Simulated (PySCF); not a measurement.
# H3O4P···C2H6O (SMILES O=P(O)(O)O.COC): what the fields show

```yaml
atoms:
  - { symbol: O, position_ang: [-0.5306, -1.2009, -0.7542] }
  - { symbol: P, position_ang: [-0.4038, 0.0052, 0.2727] }
  - { symbol: O, position_ang: [-1.0271, -0.2101, 1.5766] }
  - { symbol: O, position_ang: [1.1718, 0.2719, 0.3014] }
  - { symbol: O, position_ang: [-0.9365, 1.2825, -0.5052] }
  - { symbol: H, position_ang: [-1.3506, -1.7072, -0.5800] }
  - { symbol: H, position_ang: [1.5588, -0.2221, 1.0205] }
  - { symbol: H, position_ang: [-0.4210, 1.4288, -1.2972] }
  - { symbol: C, position_ang: [-3.7721, -1.2701, -0.0789] }
  - { symbol: O, position_ang: [-2.8833, -2.3698, -0.1128] }
  - { symbol: C, position_ang: [-2.7109, -2.9622, 1.1613] }
  - { symbol: H, position_ang: [-3.8554, -0.9042, -1.1003] }
  - { symbol: H, position_ang: [-3.3869, -0.4784, 0.5704] }
  - { symbol: H, position_ang: [-4.7588, -1.5822, 0.2784] }
  - { symbol: H, position_ang: [-2.0126, -3.7863, 1.0303] }
  - { symbol: H, position_ang: [-3.6637, -3.3474, 1.5380] }
  - { symbol: H, position_ang: [-2.3045, -2.2371, 1.8714] }
```

Geometry: GFN2-xTB.

Level of theory: PBE0-D3(BJ)/def2-SVP, SCF density, gas phase (PySCF).

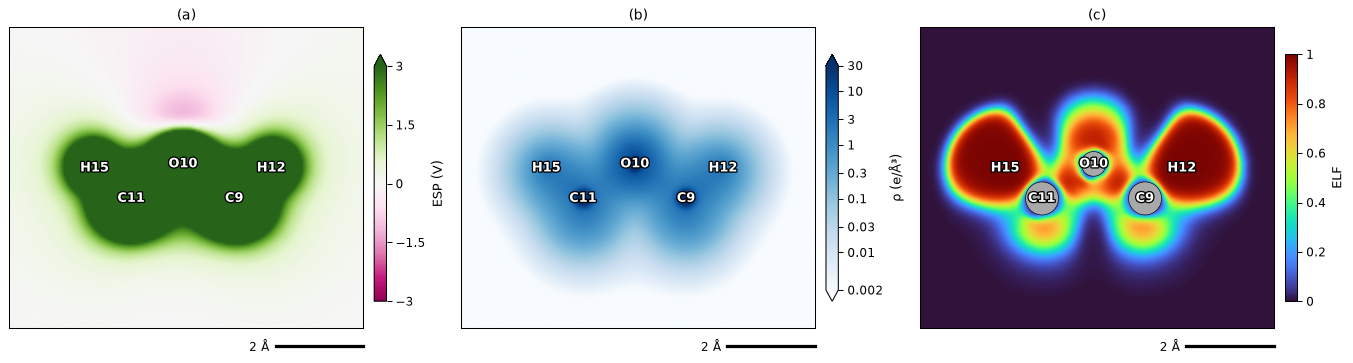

Figure 1. (a) molecular electrostatic potential; (b) electron density; (c) ELF on the plane of atoms O10, C11 and H15. Grey discs cover the atomic cores in the ELF map.

Describe what can be read from this map.

Answer. The section cuts through C, O and H sites. C–O (1.41 Å): the density is about 2.1 e/Å³ at the midpoint, with its minimum of 1.7 e/Å³ about 0.5 Å from C; the ELF peaks at about 0.90 between the atoms: a shared but strongly polarised pair. C–H (1.09 Å): ρ is about 2 e/Å³ halfway; the ELF climbs to about 1 towards the hydrogen, as it does in any bond to H (a covalent bond by its length). The ELF also peaks beside O10, away from the bonds: lone-pair regions. Outside the dense part of the complex the potential is most negative (−1.1 V) near O10.

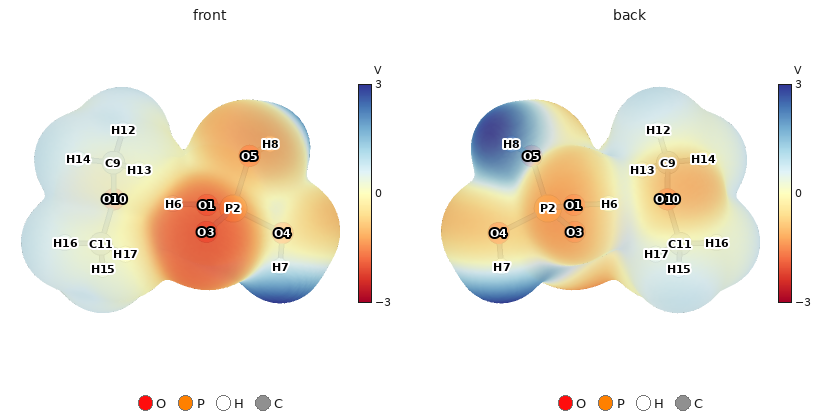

Figure 2. The electrostatic potential painted on the density surface at 0.002 e/bohr³, seen from the front and from behind; red is negative and blue positive.

Describe the electrostatic potential map.

Answer. The most negative region (about −2.0 V) lies over O3, the most positive (about +2.9 V) over H7 and H8. O3 is a likely acceptor of a hydrogen bond.

How polar is the complex by this calculation?

Answer. Its dipole moment is 1.07 D.

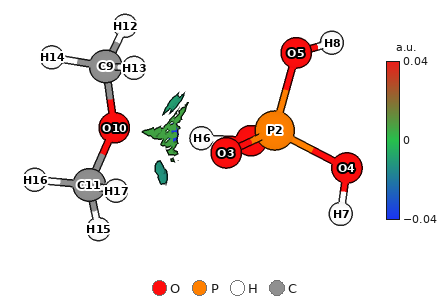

Figure 3. Non-covalent interaction (NCI) plot: the surface where the reduced density gradient is 0.4, for densities under 0.05 a.u., coloured by sign(λ₂)ρ; seen across its widest extent.

What holds or crowds the atoms apart from the covalent bonds?

Answer. H6···O10 (1.7 Å): a hydrogen bond (blue, attractive); between H13 and C9 on one side and O3 on the other: a weakly attractive contact (blue-green); between H17 on one side and O3 on the other: a weakly attractive contact (blue-green); between O3 and P2 on one side and C9 and H13 on the other: a weak contact (green).

Time and hardware: the PySCF run behind this (17 atoms in its input) took 67 s on one thread of Arm Neoverse N1, with a peak memory of 0.6 GiB. The host was shared, so the time is rough.
